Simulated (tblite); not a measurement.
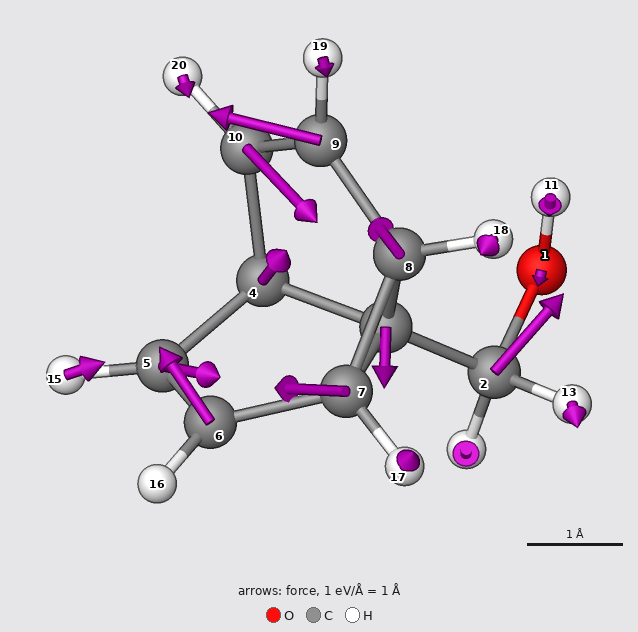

Starting geometry of C9H10O with the computed forces as purple arrows. Style: ball-and-stick. Shown from a free direction.

All numbers below come from GFN2-xTB geometry optimisation, gas phase in tblite 0.8.0. 

### Is this structure relaxed? If not, where do the atoms go?

It isn't relaxed: the largest force vector, on a C atom, is 1.40 eV/Å. The final displacements follow the starting forces only in part (cosine between the two patterns 0.35). The largest move after the best rigid fit is that of an H atom, 0.25 Å. By element the largest moves are H 0.25 Å, O 0.13 Å, C 0.13 Å. Near-neighbour distances that change, for instance: C–C 1.535 → 1.510 Å, C–C 1.486 → 1.462 Å, C–C 1.480 → 1.503 Å, C–O 1.430 → 1.410 Å. Among the angles between lasting bonds that change: C–C–C 107.1° → 96.4°, C–C–C 102.7° → 107.5°, C–C–C 123.6° → 119.2°. Over 42 geometry steps the energy falls by 36.6 kJ/mol.

The GFN2-xTB geometry optimisation behind this (20 atoms in its input) took 0.26 s of wall time on one thread of Arm Neoverse V2, with a peak memory of 0.18 GiB. The host was shared, so the time is rough.
